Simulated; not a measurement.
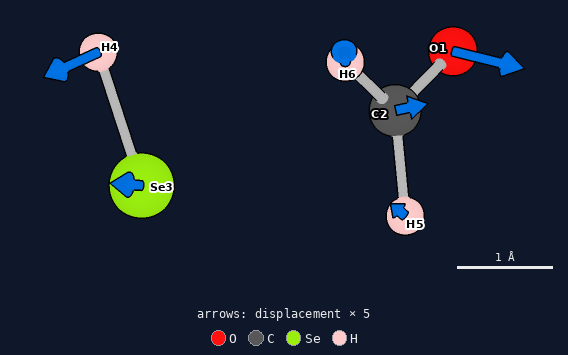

A relaxation of CH$_{3}$OSe (charge −1). The starting structure is drawn; blue arrows show the displacements, 5 times their true length. The two geometries are superimposed by the best rigid fit.

The picture is a ball-and-stick view, seen face on.

All numbers below come from an electronic-structure code, RKS PBE0-D4/def2-TZVPD.

Input file:
```yaml
crystal:
  periodic: [false, false, false]
  atoms:
    - {symbol: O, position_ang: [-0.088467, 1.759625, -0.607604]}
    - {symbol: C, position_ang: [0.386694, 0.823519, 0.047801]}
    - {symbol: Se, position_ang: [-0.401807, -1.815237, -0.594153]}
    - {symbol: H, position_ang: [-1.723399, -1.582528, 0.051755]}
    - {symbol: H, position_ang: [1.391781, 0.379466, -0.182721]}
    - {symbol: H, position_ang: [-0.042038, 0.495931, 1.030964]}
basis:
  gaussian: {orbitals: def2-TZVPD}
total_charge: -1
hamiltonian: {xc: pbe0, dispersion: d4}
relax: {f_tol: 0.005, max_steps: 200}
```

Run as
```bash
dft run in.yaml --threads 2 --pin off --events-out ev --progress --plain --max-ram 4352MiB
```

Question: What did the optimiser do to the structure, and how much energy did it gain?

Answer: Over 10 accepted moves (12 points after the start) the energy falls by 0.039 eV. Largest force component: 1.2 eV/Å at the start, 0.0027 eV/Å at the end. The line search rejected the trial steps at points 1, 10 of the run, counted from 0. The atom that moves furthest after the best rigid fit is O1 (0.17 Å). Largest moves by element: O 0.17 Å, H 0.15 Å, Se 0.08 Å, C 0.07 Å. Among the contacts that change: C2–Se3 2.828 → 2.971 Å, O1–C2 1.238 → 1.214 Å, C2–H5 1.123 → 1.104 Å, Se3–H4 1.489 → 1.472 Å.

Limits of the set-up: the start holds two separate molecules, 2.8 Å apart at their closest, whose relative position is a soft coordinate.

Time and hardware: the PBE0-D4/def2-TZVPD run behind this (6 atoms in its input) took 52 s of wall time on 2 threads of Arm Neoverse V1. The host was shared with other jobs. The program was a development build.
